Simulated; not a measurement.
```sh
dft run in.yaml --threads 2 --pin off --events-out ev --progress --plain --max-ram 4352MiB
```

```yaml
crystal:
  periodic: [false, false, false]
  atoms:
    - {symbol: C, position_ang: [-1.088559, 0.873072, -0.963314]}
    - {symbol: Si, position_ang: [0.206376, -0.200148, -0.259664]}
    - {symbol: S, position_ang: [1.250880, 0.466073, 1.377314]}
    - {symbol: H, position_ang: [-1.812171, 0.290130, -1.537856]}
    - {symbol: H, position_ang: [-0.600718, 1.578332, -1.647102]}
    - {symbol: H, position_ang: [-1.603296, 1.447306, -0.190208]}
    - {symbol: H, position_ang: [0.779584, -1.326796, -1.014543]}
    - {symbol: H, position_ang: [-1.120309, -1.373444, 0.919668]}
    - {symbol: H, position_ang: [-1.168398, -1.783997, 0.276243]}
    - {symbol: H, position_ang: [2.145390, -0.543196, 1.328234]}
basis:
  gaussian: {orbitals: def2-TZVPP}
total_charge: 1
hamiltonian: {xc: {name: B3LYP}, dispersion: d4}
```

What structure does this define?

It has 10 atoms: 1 carbon, 7 hydrogen, 1 sulfur and 1 silicon (CH7SSi(+)). Judged by distances it falls into 2 fragments: CH5SSi, H2. The point group is C1. Coordination, clear cases only: 1 C tetrahedral; 1 S bent.

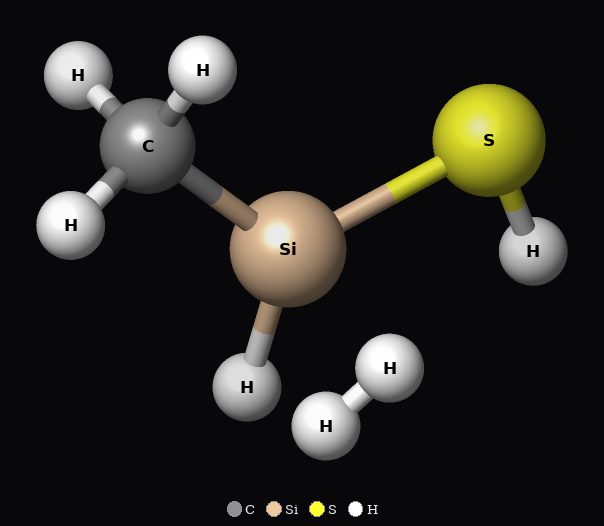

Timing: the B3LYP-D4/def2-TZVPP run behind this (10 atoms in its input) needed 5.5 s on 2 threads of Arm Neoverse N1. The host was shared, and the program was a development build.
